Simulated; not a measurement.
C$_{3}$H$_{11}$NSi$_{2}$: several calculations on one system

Part 1: Relaxation

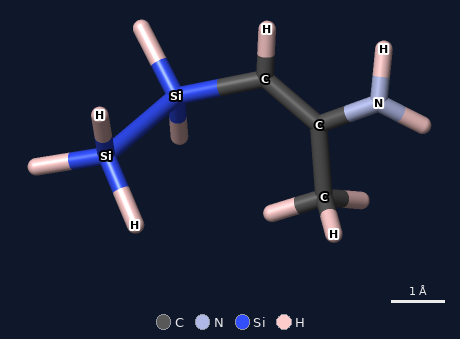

Starting structure of C3H11NSi2. Style: stick. Shown face on.

The run was meant to prepare an end point of a later path (torsion) calculation, from a guessed geometry; whether the relaxed structure still is that end point isn't judged here.

The calculation used an electronic-structure code, RHF/STO-3G.

Input
```yaml
crystal:
  periodic: [false, false, false]
  atoms:
    - { symbol: C, position_ang: [-0.2343, -1.9147, -0.4332] }
    - { symbol: C, position_ang: [0.9285, -0.9911, -0.2599] }
    - { symbol: "N", position_ang: [2.0766, -1.6649, -0.0164] }
    - { symbol: C, position_ang: [1.0055, 0.3652, -0.3218] }
    - { symbol: Si, position_ang: [-0.443, 1.5229, -0.6371] }
    - { symbol: Si, position_ang: [-1.6287, 1.926, 1.3268] }
    - { symbol: H, position_ang: [-0.1137, -2.5226, -1.3076] }
    - { symbol: H, position_ang: [-1.172, -1.2984, -0.6091] }
    - { symbol: H, position_ang: [-0.4223, -2.4821, 0.4825] }
    - { symbol: H, position_ang: [2.9521, -1.1314, -0.1856] }
    - { symbol: H, position_ang: [2.13, -2.5999, -0.3842] }
    - { symbol: H, position_ang: [1.883, 0.8949, -0.1406] }
    - { symbol: H, position_ang: [0.0791, 2.8344, -1.138] }
    - { symbol: H, position_ang: [-1.3676, 1.009, -1.6639] }
    - { symbol: H, position_ang: [-2.7262, 2.8729, 1.0906] }
    - { symbol: H, position_ang: [-2.2348, 0.6846, 1.8506] }
    - { symbol: H, position_ang: [-0.7312, 2.495, 2.3869] }
basis:
  gaussian: { orbitals: STO-3G }
hamiltonian:
  xc: hf
relax:
  f_tol: 0.015
  max_steps: 40
```

Command:
```bash
dft run input.yaml --threads 1 --pin off --max-ram 2048MiB --backend cpu --events-out ev --progress --plain --runs-dir out
```

Predict the outcome.

Over 9 accepted moves (10 points after the start) the energy falls by 94.6 kJ/mol. Largest force component: 5.6 eV/Å at the start, 0.014 eV/Å at the end. The line search rejected the trial step at point 3 of the run, counted from 0. H11 moves most after the best rigid fit: 0.19 Å. Largest moves by element: H 0.19 Å, C 0.10 Å, N 0.10 Å, Si 0.05 Å. Near-neighbour distances that change, for instance: C2–N3 1.353 → 1.453 Å, Si5–Si6 2.329 → 2.250 Å, Si5–H13 1.498 → 1.425 Å, Si6–H16 1.477 → 1.423 Å. Bond angles that change, for instance: C2–C4–H12 123.2° → 115.9°, H7–C1–H9 114.1° → 107.8°, C2–N3–H11 116.2° → 110.0°.

Final geometry:

```xyz
17

C    -0.2883   -1.8323   -0.3984
C     0.9467   -0.9433   -0.2597
N     2.1356   -1.7199    0.0459
C     0.9631    0.3731   -0.3252
Si   -0.4615    1.5218   -0.5874
Si   -1.6392    1.9075    1.2908
H    -0.1919   -2.4865   -1.2623
H    -1.1922   -1.2467   -0.5159
H    -0.3933   -2.4599    0.4830
H     2.9786   -1.1605   -0.1425
H     2.1819   -2.5490   -0.5642
H     1.9297    0.8407   -0.1950
H     0.0683    2.7501   -1.0771
H    -1.3246    1.0086   -1.5985
H    -2.6896    2.8357    1.0413
H    -2.2275    0.7110    1.7888
H    -0.8148    2.4494    2.3166
```

After the run, drawn alike:

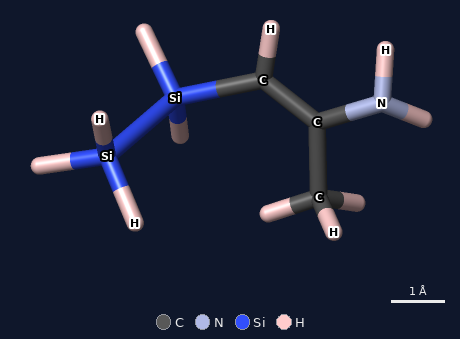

Limits of the set-up: STO-3G is a minimal basis, so the numbers are rough.

Part 2: Relaxation

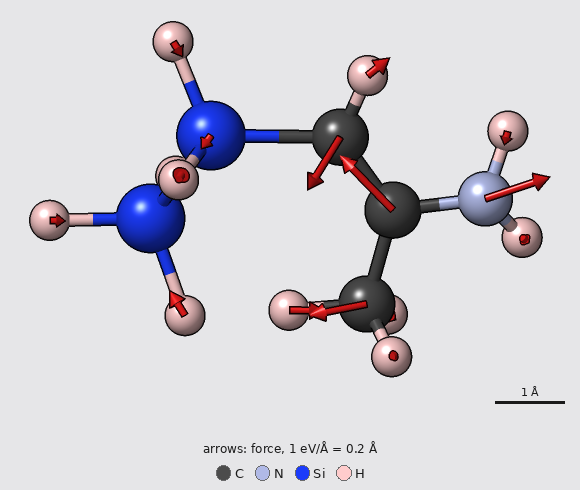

Starting geometry of C$_{3}$H$_{11}$NSi$_{2}$ with the computed forces as red arrows. A ball-and-stick model, seen at a tilt.

The run was meant to prepare an end point of a later path (torsion) calculation, from a guessed geometry; whether the relaxed structure still is that end point isn't judged here.

Method: RHF/STO-3G. Settings: no spin polarisation; force threshold 0.015 eV/Å; at most 40 steps.

Q: What follows when this structure is relaxed?

A: It isn't relaxed: the largest force vector, on a C atom, is 5.64 eV/Å. The final displacements have little in common with the starting forces (cosine between the two patterns 0.13). The energy falls by 29.2 kcal/mol in 18 accepted moves (19 points after the start). The largest force component goes from 5.6 to 0.015 eV/Å. The line search rejected the trial step at point 10 of the run, counted from 0. The atom that moves furthest after the best rigid fit is an H atom (0.95 Å). Largest moves by element: H 0.95 Å, C 0.59 Å, Si 0.49 Å, N 0.19 Å. Near-neighbour distances that change, for instance: C–N 1.353 → 1.452 Å, Si–Si 2.329 → 2.250 Å, H–Si 1.501 → 1.424 Å, H–Si 1.477 → 1.424 Å. Bond angles that change, for instance: C–C–H 123.2° → 116.0°, H–C–H 114.1° → 107.8°, C–N–H 116.2° → 110.1°. Among other motions, groups turn about C–Si by about 40°. The run took about 40 core-seconds on a shared host.

Limits of the set-up: STO-3G is a minimal basis, so the numbers are rough.

Part 3: Path

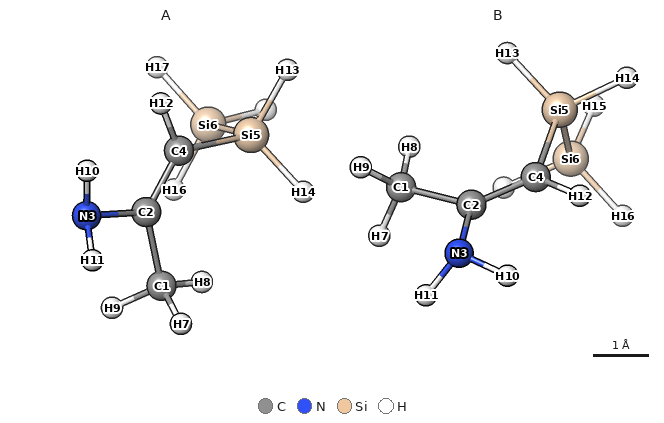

The two relaxed end points of a path for C₃H₁₁NSi₂. Style: ball-and-stick. Shown from a free direction.

Method: RHF/STO-3G.

Input
```yaml
crystal:
  periodic: [false, false, false]
  atoms:
    - { symbol: C, position_ang: [-0.288302, -1.83239, -0.398201] }
    - { symbol: C, position_ang: [0.946719, -0.94338, -0.259419] }
    - { symbol: "N", position_ang: [2.135472, -1.719983, 0.046513] }
    - { symbol: C, position_ang: [0.963135, 0.37304, -0.325037] }
    - { symbol: Si, position_ang: [-0.461291, 1.521756, -0.587738] }
    - { symbol: Si, position_ang: [-1.639371, 1.907812, 1.290262] }
    - { symbol: H, position_ang: [-0.191738, -2.486656, -1.261999] }
    - { symbol: H, position_ang: [-1.192198, -1.24675, -0.51599] }
    - { symbol: H, position_ang: [-0.393535, -2.459847, 0.483244] }
    - { symbol: H, position_ang: [2.978613, -1.160619, -0.141735] }
    - { symbol: H, position_ang: [2.181929, -2.549205, -0.563399] }
    - { symbol: H, position_ang: [1.929769, 0.840582, -0.194792] }
    - { symbol: H, position_ang: [0.06862, 2.749974, -1.077521] }
    - { symbol: H, position_ang: [-1.324273, 1.008413, -1.598883] }
    - { symbol: H, position_ang: [-2.68962, 2.835937, 1.040352] }
    - { symbol: H, position_ang: [-2.227804, 0.711339, 1.788232] }
    - { symbol: H, position_ang: [-0.815125, 2.449775, 2.316112] }
basis:
  gaussian: { orbitals: STO-3G }
hamiltonian:
  xc: hf
neb:
  order_check: false
  images: 7
  f_tol: 0.03
  max_iterations: 60
  initial_path: idpp
  final_atoms:
    - { symbol: C, position_ang: [0.43058468, -1.61794504, 0.90391187] }
    - { symbol: C, position_ang: [0.97696852, -0.92301936, -0.3426858] }
    - { symbol: "N", position_ang: [1.73689263, -1.83709421, -1.17723397] }
    - { symbol: C, position_ang: [0.86078923, 0.35928608, -0.62579561] }
    - { symbol: Si, position_ang: [0.04648746, 1.68076629, 0.37918849] }
    - { symbol: Si, position_ang: [-2.19400959, 1.68477768, 0.16878513] }
    - { symbol: H, position_ang: [-0.30025078, -2.37521247, 0.62728572] }
    - { symbol: H, position_ang: [-0.04560879, -0.91544989, 1.57749997] }
    - { symbol: H, position_ang: [1.23825789, -2.1147472, 1.43545] }
    - { symbol: H, position_ang: [1.85662379, -1.43729823, -2.11786762] }
    - { symbol: H, position_ang: [1.22333394, -2.72324817, -1.28944604] }
    - { symbol: H, position_ang: [1.30661041, 0.68109369, -1.55738868] }
    - { symbol: H, position_ang: [0.39614749, 1.54116757, 1.75349577] }
    - { symbol: H, position_ang: [0.56610603, 2.9316417, -0.06154122] }
    - { symbol: H, position_ang: [-2.7680743, 2.76948203, 0.8907833] }
    - { symbol: H, position_ang: [-2.58473948, 1.81488639, -1.19390011] }
    - { symbol: H, position_ang: [-2.76511912, 0.48071115, 0.6694598] }
```

Launched with:
```bash
dft run input.yaml --threads 1 --pin off --max-ram 2048MiB --backend cpu --events-out ev --progress --plain --runs-dir out
```

> What barrier does the band find between them, and by what path?

The highest point, image 4, lies 2.84 kcal/mol above the start and 2.70 kcal/mol above the end; the end is at +0.14 kcal/mol relative to the start. The motion is a rotation about the C4–Si5 bond by about 160°. No bond forms or breaks between the ends. Bond angles that change up to the highest image, for instance: C4–Si5–Si6 113.0° → 120.1°, C2–C4–Si5 128.2° → 133.6°. The band converged in 14 iterations. The largest component of the band force went from 1.3 to 0.025 eV/Å. The climbing image converged on the top of the path. Its vibrational analysis gives one imaginary mode (56i cm⁻¹), as a transition state must have.

Energies of the converged images:

```csv
image,path (Å),E (kcal/mol)
0,0.00,0.00
1,1.24,0.29
2,2.47,1.18
3,3.71,2.32
4,4.94,2.84
5,6.16,2.40
6,7.38,1.34
7,8.59,0.47
8,9.81,0.14
```

The geometry at the top of the path:

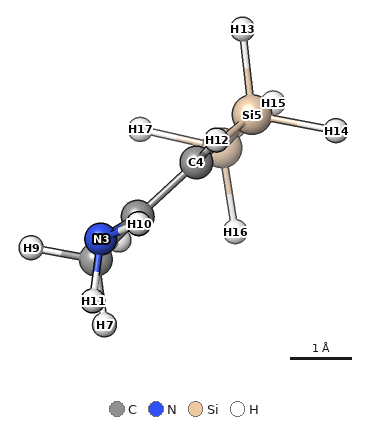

Limits of the set-up: STO-3G is a minimal basis, so the numbers are rough.

The run took roughly 2.8 core-minutes on a shared host.
